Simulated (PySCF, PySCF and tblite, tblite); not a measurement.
# HCF2CH2OH (C2H4F2O): conformers and averaged spectra

Which conformers does HCF2CH2OH (C2H4F2O) (`OCC(F)F`) populate, and what do their averaged NMR parameters look like?

Computed with tblite 0.8.0 (tight binding) and PySCF 2.14.0 (DFT, with response routines of our own); each step states its level. Atoms count from 0 throughout.

## Step 1: The starting structure

9 atoms, charge 0, multiplicity 1; geometry from: MMFF94s geometry.

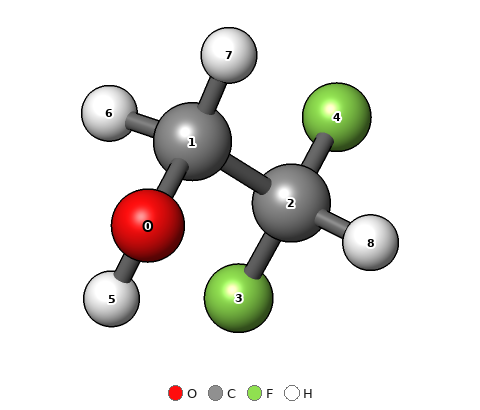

The starting geometry (oxygen red, carbon grey, fluorine green, hydrogen white), atoms numbered.

## Step 2: GFN2-xTB relaxation, conformer 1

Job settings and geometry (Å):

```
{"job": {"xc": "GFN2-xTB", "basis": "xTB", "kind": "relax"}, "charge": 0, "multiplicity": 1}
O      1.538000     0.113800    -0.572800
C      0.438300     0.453600     0.286100
C     -0.858700    -0.165800    -0.172300
F     -0.799100    -1.506300    -0.047000
F     -1.887600     0.255500     0.621100
H      1.612000    -0.855600    -0.556400
H      0.691100     0.101300     1.299000
H      0.365300     1.543900     0.336500
H     -1.085700     0.065600    -1.219600
```

Started as:

```bash
$ OMP_NUM_THREADS=1 python ens_run.py task.json out
```

One launch serves the whole session.

What it wrote:

```text
step      E/eV     max force
  0    -539.90771    1.531
  1    -539.94719    0.369
  2    -539.95504    0.277
  3    -539.95960    0.221
  4    -539.96305    0.158
  5    -539.96395    0.069
  6    -539.96449    0.065
  7    -539.96495    0.060
  8    -539.96529    0.053
  9    -539.96543    0.035
 10    -539.96543    0.035
 11    -539.96549    0.030
 12    -539.96560    0.018
 13    -539.96562    0.015
 14    -539.96566    0.015
 15    -539.96568    0.014
 16    -539.96571    0.011
 17    -539.96572    0.008
 18    -539.96573    0.009
 19    -539.96574    0.009
 20    -539.96574    0.006
 21    -539.96574    0.004
```

Relaxing gained 0.058 eV and moved the atoms by 0.03 Å on average (rms).

GFN2-xTB relaxation, conformer 2:

Job settings and geometry (Å):

```
{"job": {"xc": "GFN2-xTB", "basis": "xTB", "kind": "relax"}, "charge": 0, "multiplicity": 1}
O      1.589100    -0.401000     0.188300
C      0.433500     0.468500     0.191500
C     -0.855500    -0.284700    -0.064000
F     -1.361800    -0.781600     1.080200
F     -1.796800     0.583300    -0.534600
H      1.737100    -0.672800    -0.732800
H      0.399300     0.951900     1.177400
H      0.605100     1.244700    -0.549700
H     -0.736500    -1.102200    -0.781400
```

What it wrote:

```text
step      E/eV     max force
  0    -539.82423    1.699
  1    -539.87097    0.431
  2    -539.87776    0.273
  3    -539.88153    0.215
  4    -539.88624    0.208
  5    -539.88771    0.123
  6    -539.88880    0.101
  7    -539.88955    0.087
  8    -539.89008    0.071
  9    -539.89033    0.043
 10    -539.89051    0.050
 11    -539.89070    0.044
 12    -539.89086    0.036
 13    -539.89086    0.036
 14    -539.89092    0.022
 15    -539.89097    0.022
 16    -539.89101    0.026
 17    -539.89107    0.026
 18    -539.89111    0.021
 19    -539.89115    0.019
 20    -539.89119    0.020
 21    -539.89124    0.023
 22    -539.89127    0.017
 23    -539.89130    0.015
 24    -539.89133    0.018
 25    -539.89136    0.022
 26    -539.89139    0.018
 27    -539.89142    0.016
 28    -539.89143    0.010
 29    -539.89144    0.010
 30    -539.89145    0.008
 31    -539.89145    0.006
 32    -539.89146    0.004
 33    -539.89146    0.005
 34    -539.89146    0.005
 35    -539.89146    0.005
 36    -539.89147    0.003
```

The energy fell by 0.067 eV, and the atoms moved 0.04 Å (root mean square).

**GFN2-xTB relaxation, conformer 3**

Job settings and geometry (Å):

```
{"job": {"xc": "GFN2-xTB", "basis": "xTB", "kind": "relax"}, "charge": 0, "multiplicity": 1}
O      1.293400     0.213300     0.893800
C      0.465100    -0.127300    -0.236900
C     -1.003400     0.031900     0.084300
F     -1.385000     1.332800    -0.139400
F     -1.743400    -0.720600    -0.774200
H      2.205400     0.181400     0.592800
H      0.755000     0.507000    -1.075200
H      0.690500    -1.169200    -0.478900
H     -1.264000    -0.243300     1.108600
```

What it wrote:

```text
step      E/eV     max force
  0    -539.80788    1.561
  1    -539.84928    0.388
  2    -539.85855    0.309
  3    -539.86646    0.313
  4    -539.87180    0.259
  5    -539.87527    0.161
  6    -539.87883    0.170
  7    -539.88125    0.122
  8    -539.88242    0.106
  9    -539.88299    0.096
 10    -539.88366    0.098
 11    -539.88456    0.113
 12    -539.88541    0.110
 13    -539.88596    0.069
 14    -539.88627    0.055
 15    -539.88648    0.037
 16    -539.88648    0.037
 17    -539.88656    0.028
 18    -539.88662    0.023
 19    -539.88666    0.020
 20    -539.88669    0.015
 21    -539.88670    0.012
 22    -539.88672    0.015
 23    -539.88674    0.014
 24    -539.88676    0.015
 25    -539.88679    0.015
 26    -539.88682    0.018
 27    -539.88684    0.020
 28    -539.88687    0.014
 29    -539.88689    0.017
 30    -539.88692    0.018
 31    -539.88696    0.030
 32    -539.88700    0.030
 33    -539.88704    0.018
 34    -539.88707    0.015
 35    -539.88709    0.021
 36    -539.88713    0.029
 37    -539.88716    0.024
 38    -539.88718    0.011
 39    -539.88720    0.009
 40    -539.88721    0.011
 41    -539.88722    0.015
 42    -539.88724    0.012
 43    -539.88725    0.011
 44    -539.88727    0.010
 45    -539.88728    0.011
 46    -539.88729    0.012
 47    -539.88731    0.015
 48    -539.88734    0.016
 49    -539.88736    0.013
 50    -539.88738    0.013
 51    -539.88740    0.012
 52    -539.88741    0.010
 53    -539.88742    0.008
 54    -539.88742    0.009
 55    -539.88743    0.008
 56    -539.88744    0.010
 57    -539.88746    0.012
 58    -539.88747    0.009
 59    -539.88748    0.005
 60    -539.88748    0.005
 61    -539.88748    0.003
```

The energy fell by 0.080 eV, and the atoms moved 0.07 Å (root mean square).

## Step 3: GFN2-xTB relaxation, conformer 4

Job settings and geometry (Å):

```
{"job": {"xc": "GFN2-xTB", "basis": "xTB", "kind": "relax"}, "charge": 0, "multiplicity": 1}
O      1.407900    -0.483800    -0.653900
C      0.389900    -0.506400     0.357600
C     -0.800100     0.354700     0.027100
F     -0.385800     1.632600    -0.234700
F     -1.402600    -0.084700    -1.105400
H      1.390000     0.417700    -1.035300
H      0.091000    -1.549600     0.496100
H      0.868000    -0.149900     1.294400
H     -1.544700     0.375500     0.828800
```

What it wrote:

```text
step      E/eV     max force
  0    -539.81417    1.641
  1    -539.85746    0.363
  2    -539.86332    0.237
  3    -539.86694    0.229
  4    -539.86971    0.129
  5    -539.87062    0.094
  6    -539.87147    0.090
  7    -539.87234    0.111
  8    -539.87313    0.099
  9    -539.87373    0.070
 10    -539.87435    0.078
 11    -539.87529    0.147
 12    -539.87666    0.179
 13    -539.87801    0.130
 14    -539.87884    0.071
 15    -539.87928    0.063
 16    -539.87958    0.073
 17    -539.87983    0.058
 18    -539.88000    0.033
 19    -539.88000    0.033
 20    -539.88007    0.026
 21    -539.88015    0.016
 22    -539.88017    0.015
 23    -539.88023    0.018
 24    -539.88026    0.016
 25    -539.88028    0.012
 26    -539.88030    0.012
 27    -539.88031    0.012
 28    -539.88032    0.009
 29    -539.88033    0.008
 30    -539.88033    0.010
 31    -539.88034    0.010
 32    -539.88035    0.008
 33    -539.88035    0.008
 34    -539.88036    0.011
 35    -539.88037    0.012
 36    -539.88038    0.012
 37    -539.88039    0.009
 38    -539.88040    0.008
 39    -539.88041    0.008
 40    -539.88041    0.008
 41    -539.88042    0.005
 42    -539.88042    0.004
```

The energy fell by 0.066 eV, and the atoms moved 0.07 Å (root mean square).

## Step 4: DFT optimisation, start 1: PBE0-D3(BJ)/def2-SVP

Job settings and geometry (Å):

```
{"job": {"kind": "geom", "xc": "PBE0", "basis": "def2-SVP", "d3": "d3bj", "grid": 1, "maxiter": 40}, "charge": 0, "multiplicity": 1}
O      1.511599     0.119994    -0.567660
C      0.468224     0.443346     0.303882
C     -0.857111    -0.163019    -0.165321
F     -0.810772    -1.516575    -0.046369
F     -1.879161     0.256597     0.612173
H      1.633565    -0.837734    -0.577701
H      0.664124     0.099951     1.328948
H      0.375347     1.531391     0.300665
H     -1.092252     0.072042    -1.213796
```

What it wrote:

```text
step      E/eV     max force
  0     -9602.69865   0.8770
  1     -9602.72584   0.3012
  2     -9602.72283   0.3293
  3     -9602.72972   0.0413
  4     -9602.72998   0.0094
```

Run time: 8.6 s. Hardware: 1 thread of Intel Xeon 6975P-C, shared host; peak memory 0.37 GiB.

Relaxing gained 0.031 eV and moved the atoms by 0.08 Å on average (rms).

## Step 5: DFT optimisation, start 2: PBE0-D3(BJ)/def2-SVP

Job settings and geometry (Å):

```
{"job": {"kind": "geom", "xc": "PBE0", "basis": "def2-SVP", "d3": "d3bj", "grid": 1, "maxiter": 40}, "charge": 0, "multiplicity": 1}
O      1.580545    -0.366528     0.181947
C      0.466649     0.475696     0.192055
C     -0.848743    -0.273113    -0.064130
F     -1.360723    -0.788813     1.074086
F     -1.784586     0.580106    -0.549119
H      1.725287    -0.719483    -0.703675
H      0.428475     0.923835     1.187877
H      0.544910     1.274071    -0.558587
H     -0.738253    -1.099776    -0.785634
```

What it wrote:

```text
step      E/eV     max force
  0     -9602.54740   0.7720
  1     -9602.59438   0.4488
  2     -9602.59360   0.7768
  3     -9602.52994   1.6666
  4     -9602.61123   0.1926
  5     -9602.61306   0.0822
  6     -9602.61349   0.0474
  7     -9602.61355   0.0081
```

It took 14 s on 1 thread of Intel Xeon 6975P-C, shared host; peak memory 0.37 GiB.

Relaxing gained 0.066 eV and moved the atoms by 0.20 Å on average (rms).

## Step 6: DFT optimisation, start 3: PBE0-D3(BJ)/def2-SVP

Job settings and geometry (Å):

```
{"job": {"kind": "geom", "xc": "PBE0", "basis": "def2-SVP", "d3": "d3bj", "grid": 1, "maxiter": 40}, "charge": 0, "multiplicity": 1}
O      1.233400     0.181988     0.893784
C      0.500235    -0.125735    -0.263280
C     -0.801984     0.669323    -0.204346
F     -0.667037     1.880547    -0.787683
F     -1.780810     0.030967    -0.889645
H      2.174507     0.170334     0.689921
H      1.041141     0.149408    -1.177762
H      0.239782    -1.192868    -0.303146
H     -1.137213     0.820685     0.831579
```

What it wrote:

```text
step      E/eV     max force
  0     -9602.56290   0.7020
  1     -9602.60355   0.4227
  2     -9602.60512   1.0926
  3     -9602.29707   3.5588
  4     -9602.61707   0.1611
  5     -9602.61819   0.3077
  6     -9602.62158   0.1198
  7     -9602.62235   0.1091
  8     -9602.62302   0.1679
  9     -9602.62369   0.1559
 10     -9602.62465   0.1252
 11     -9602.62542   0.0777
 12     -9602.62571   0.0193
```

It took 23 s on 1 thread of Intel Xeon 6975P-C, shared host; peak memory 0.37 GiB.

The energy fell by 0.063 eV, and the atoms moved 0.18 Å (root mean square).

## Step 7: DFT optimisation, start 4: PBE0-D3(BJ)/def2-SVP

Job settings and geometry (Å):

```
{"job": {"kind": "geom", "xc": "PBE0", "basis": "def2-SVP", "d3": "d3bj", "grid": 1, "maxiter": 40}, "charge": 0, "multiplicity": 1}
O      1.346576    -0.509770    -0.702407
C      0.417555    -0.501759     0.337898
C     -0.816079     0.349304     0.022743
F     -0.432356     1.629453    -0.231474
F     -1.449669    -0.081128    -1.088376
H      1.534901     0.399129    -0.969978
H      0.103778    -1.536870     0.487855
H      0.853252    -0.113645     1.271347
H     -1.544397     0.371280     0.847213
```

What it wrote:

```text
step      E/eV     max force
  0     -9602.64550   0.9471
  1     -9602.66391   0.3232
  2     -9602.66235   0.4487
  3     -9602.67199   0.0972
  4     -9602.67250   0.0282
  5     -9602.67254   0.0070
```

Run time: 11 s. Hardware: 1 thread of Intel Xeon 6975P-C, shared host; peak memory 0.37 GiB.

Relaxing gained 0.027 eV and moved the atoms by 0.06 Å on average (rms).

## Step 8: Shieldings, conformer 1: mPW1PW91/pcSseg-2

Job settings and geometry (Å):

```
{"job": {"xc": "mPW1PW91", "basis": "pcSseg-2", "kind": "nmr", "pop": true}, "charge": 0, "multiplicity": 1}
O      1.508842     0.072308    -0.555684
C      0.463627     0.451064     0.283092
C     -0.844012    -0.155222    -0.167027
F     -0.723769    -1.509608    -0.135984
F     -1.834832     0.197649     0.675556
H      1.572156    -0.889364    -0.522123
H      0.614694     0.157040     1.341207
H      0.377119     1.547541     0.251983
H     -1.120262     0.134586    -1.196198
```

What it wrote:

```text
coarse grid: 7912 points
cycle   1  E = -353.4689168228  dE =  6.492e-01  |g| = 8.866e-01  |ddm| = 1.895e+00
cycle   2  E = -353.3160328368  dE =  1.529e-01  |g| = 1.323e+00  |ddm| = 1.024e+00
cycle   3  E = -353.5940025815  dE = -2.780e-01  |g| = 6.141e-02  |ddm| = 6.532e-01
cycle   4  E = -353.5945365356  dE = -5.340e-04  |g| = 3.118e-02  |ddm| = 4.754e-02
cycle   5  E = -353.5947018175  dE = -1.653e-04  |g| = 8.835e-03  |ddm| = 1.896e-02
cycle   6  E = -353.5947122070  dE = -1.039e-05  |g| = 2.557e-03  |ddm| = 4.715e-03
cycle   7  E = -353.5947133661  dE = -1.159e-06  |g| = 3.695e-04  |ddm| = 1.500e-03
final grid: 78320 points
cycle   8  E = -353.5888922773  dE = -8.501e-05  |g| = 5.157e-03  |ddm| = 2.893e-02
cycle   9  E = -353.5888892917  dE =  2.986e-06  |g| = 6.692e-03  |ddm| = 5.912e-03
cycle  10  E = -353.5888974855  dE = -8.194e-06  |g| = 6.972e-04  |ddm| = 3.290e-03
cycle  11  E = -353.5888975478  dE = -6.231e-08  |g| = 2.942e-04  |ddm| = 5.180e-04
cycle  12  E = -353.5888975633  dE = -1.550e-08  |g| = 4.263e-05  |ddm| = 1.833e-04
cycle  13  E = -353.5888975635  dE = -2.335e-10  |g| = 2.255e-05  |ddm| = 3.198e-05
converged SCF energy = -353.5888975635

GIAO shielding tensors (ppm)
atom      isotropic    diamagn.    paramagn.     s11        s22        s33       span
  0 O      315.525     381.270     -65.746    283.799    304.402    358.374     74.575
  1 C      115.984     241.236    -125.252     92.584    105.637    149.730     57.146
  2 C       60.870     238.026    -177.156     44.260     65.478     72.873     28.613
  3 F      321.631     469.416    -147.785    229.711    350.685    384.497    154.786
  4 F      320.944     466.767    -145.824    222.284    339.605    400.942    178.659
  5 H       30.523      31.156      -0.633     20.971     28.304     42.294     21.323
  6 H       27.765      29.426      -1.661     23.948     27.472     31.876      7.929
  7 H       27.759      28.703      -0.944     24.120     27.785     31.371      7.251
  8 H       25.596      28.510      -2.913     23.257     24.754     28.778      5.521
```

It took 16 s on 1 thread of Intel Xeon 6975P-C, shared host; peak memory 1 GiB.

This run: HOMO -8.57 eV, LUMO 0.62 eV; dipole 0.48 D.

## Step 9: Single-point energy, conformer 1: PBE0/def2-TZVP

The job, as its differences from that of step 8:

```diff
@@ -1,2 +1,2 @@
-{"job": {"xc": "mPW1PW91", "basis": "pcSseg-2", "kind": "nmr", "pop": true}, "charge": 0, "multiplicity": 1}
+{"job": {"xc": "PBE0", "basis": "def2-TZVP", "kind": "sp"}, "charge": 0, "multiplicity": 1}
 O      1.508842     0.072308    -0.555684
```

What it wrote:

```text
coarse grid: 7912 points
cycle   1  E = -353.1913106357  dE =  6.502e-01  |g| = 8.553e-01  |ddm| = 2.150e+00
cycle   2  E = -353.0480807649  dE =  1.432e-01  |g| = 1.283e+00  |ddm| = 1.162e+00
cycle   3  E = -353.3095732625  dE = -2.615e-01  |g| = 5.611e-02  |ddm| = 7.241e-01
cycle   4  E = -353.3100224746  dE = -4.492e-04  |g| = 3.008e-02  |ddm| = 5.554e-02
cycle   5  E = -353.3101841116  dE = -1.616e-04  |g| = 8.011e-03  |ddm| = 2.053e-02
cycle   6  E = -353.3101927960  dE = -8.684e-06  |g| = 2.426e-03  |ddm| = 4.895e-03
final grid: 78320 points
cycle   7  E = -353.3124188733  dE = -6.614e-05  |g| = 7.702e-03  |ddm| = 3.562e-02
cycle   8  E = -353.3124083148  dE =  1.056e-05  |g| = 1.102e-02  |ddm| = 9.892e-03
cycle   9  E = -353.3124288841  dE = -2.057e-05  |g| = 7.082e-04  |ddm| = 6.015e-03
cycle  10  E = -353.3124289613  dE = -7.720e-08  |g| = 2.511e-04  |ddm| = 6.801e-04
cycle  11  E = -353.3124289737  dE = -1.236e-08  |g| = 5.166e-05  |ddm| = 2.240e-04
cycle  12  E = -353.3124289740  dE = -3.027e-10  |g| = 2.736e-05  |ddm| = 4.184e-05
converged SCF energy = -353.3124289740
```

Run time: 3.9 s. Hardware: 1 thread of Intel Xeon 6975P-C, shared host; peak memory 0.71 GiB.

This run: HOMO -8.46 eV, LUMO 1.11 eV; dipole 0.45 D.

## Step 10: Shieldings, conformer 2: mPW1PW91/pcSseg-2

Job settings and geometry (Å):

```
{"job": {"xc": "mPW1PW91", "basis": "pcSseg-2", "kind": "nmr", "pop": false}, "charge": 0, "multiplicity": 1}
O      1.534268    -0.389495     0.322196
C      0.456123     0.472974     0.137435
C     -0.850902    -0.259257    -0.080954
F     -1.169316    -0.987590     1.006003
F     -1.833532     0.648242    -0.285776
H      1.763104    -0.788374    -0.523375
H      0.339786     1.070850     1.055045
H      0.593555     1.180158    -0.702862
H     -0.819524    -0.941514    -0.952891
```

What it wrote:

```text
coarse grid: 7912 points
cycle   1  E = -353.4616113152  dE =  6.566e-01  |g| = 8.953e-01  |ddm| = 1.895e+00
cycle   2  E = -353.2977135676  dE =  1.639e-01  |g| = 1.353e+00  |ddm| = 1.126e+00
cycle   3  E = -353.5903483800  dE = -2.926e-01  |g| = 6.448e-02  |ddm| = 7.258e-01
cycle   4  E = -353.5908976128  dE = -5.492e-04  |g| = 3.554e-02  |ddm| = 4.929e-02
cycle   5  E = -353.5911005074  dE = -2.029e-04  |g| = 9.522e-03  |ddm| = 2.066e-02
cycle   6  E = -353.5911121411  dE = -1.163e-05  |g| = 2.754e-03  |ddm| = 5.095e-03
cycle   7  E = -353.5911135450  dE = -1.404e-06  |g| = 3.522e-04  |ddm| = 1.726e-03
final grid: 78320 points
cycle   8  E = -353.5855691382  dE = -7.977e-05  |g| = 5.274e-03  |ddm| = 2.773e-02
cycle   9  E = -353.5855656540  dE =  3.484e-06  |g| = 7.014e-03  |ddm| = 5.849e-03
cycle  10  E = -353.5855745003  dE = -8.846e-06  |g| = 6.648e-04  |ddm| = 3.351e-03
cycle  11  E = -353.5855745582  dE = -5.785e-08  |g| = 2.953e-04  |ddm| = 5.479e-04
cycle  12  E = -353.5855745741  dE = -1.594e-08  |g| = 4.777e-05  |ddm| = 1.896e-04
cycle  13  E = -353.5855745744  dE = -2.756e-10  |g| = 2.422e-05  |ddm| = 3.247e-05
converged SCF energy = -353.5855745744

GIAO shielding tensors (ppm)
atom      isotropic    diamagn.    paramagn.     s11        s22        s33       span
  0 O      311.865     380.647     -68.782    278.003    294.902    362.691     84.688
  1 C      115.247     240.826    -125.579     89.490    107.444    148.806     59.316
  2 C       60.948     238.065    -177.117     45.278     65.691     71.876     26.597
  3 F      314.862     467.216    -152.354    225.074    342.651    376.860    151.787
  4 F      319.296     466.872    -147.577    219.153    340.693    398.041    178.888
  5 H       31.162      31.096       0.066     22.171     27.461     43.855     21.683
  6 H       27.779      28.648      -0.869     24.312     27.909     31.116      6.804
  7 H       27.666      29.672      -2.006     23.293     28.145     31.559      8.265
  8 H       25.768      29.117      -3.349     23.595     25.115     28.594      4.999
```

Run time: 15 s. Hardware: 1 thread of Intel Xeon 6975P-C, shared host; peak memory 0.93 GiB.

In short: HOMO -8.59 eV, LUMO 0.13 eV; dipole 2.68 D.

## Step 11: Single-point energy, conformer 2: PBE0/def2-TZVP

The job, as its differences from that of step 10:

```diff
@@ -1,2 +1,2 @@
-{"job": {"xc": "mPW1PW91", "basis": "pcSseg-2", "kind": "nmr", "pop": false}, "charge": 0, "multiplicity": 1}
+{"job": {"xc": "PBE0", "basis": "def2-TZVP", "kind": "sp"}, "charge": 0, "multiplicity": 1}
 O      1.534268    -0.389495     0.322196
```

What it wrote:

```text
coarse grid: 7912 points
cycle   1  E = -353.1839345367  dE =  6.575e-01  |g| = 8.642e-01  |ddm| = 2.144e+00
cycle   2  E = -353.0306361733  dE =  1.533e-01  |g| = 1.313e+00  |ddm| = 1.308e+00
cycle   3  E = -353.3058148484  dE = -2.752e-01  |g| = 5.910e-02  |ddm| = 8.314e-01
cycle   4  E = -353.3062782896  dE = -4.634e-04  |g| = 3.424e-02  |ddm| = 5.609e-02
cycle   5  E = -353.3064740138  dE = -1.957e-04  |g| = 8.818e-03  |ddm| = 2.284e-02
cycle   6  E = -353.3064840874  dE = -1.007e-05  |g| = 2.657e-03  |ddm| = 5.623e-03
cycle   7  E = -353.3064853700  dE = -1.283e-06  |g| = 3.373e-04  |ddm| = 1.961e-03
final grid: 78320 points
cycle   8  E = -353.3088964334  dE = -6.279e-05  |g| = 7.467e-03  |ddm| = 3.302e-02
cycle   9  E = -353.3088878459  dE =  8.587e-06  |g| = 1.030e-02  |ddm| = 9.236e-03
cycle  10  E = -353.3089066649  dE = -1.882e-05  |g| = 8.733e-04  |ddm| = 5.458e-03
cycle  11  E = -353.3089067855  dE = -1.206e-07  |g| = 2.667e-04  |ddm| = 8.316e-04
cycle  12  E = -353.3089067990  dE = -1.354e-08  |g| = 5.801e-05  |ddm| = 2.256e-04
cycle  13  E = -353.3089067994  dE = -4.197e-10  |g| = 2.651e-05  |ddm| = 4.462e-05
converged SCF energy = -353.3089067994
```

It took 4 s on 1 thread of Intel Xeon 6975P-C, shared host; peak memory 0.71 GiB.

Key values: HOMO -8.48 eV, LUMO 0.64 eV; dipole 2.63 D.

[end of part 1 of 3]
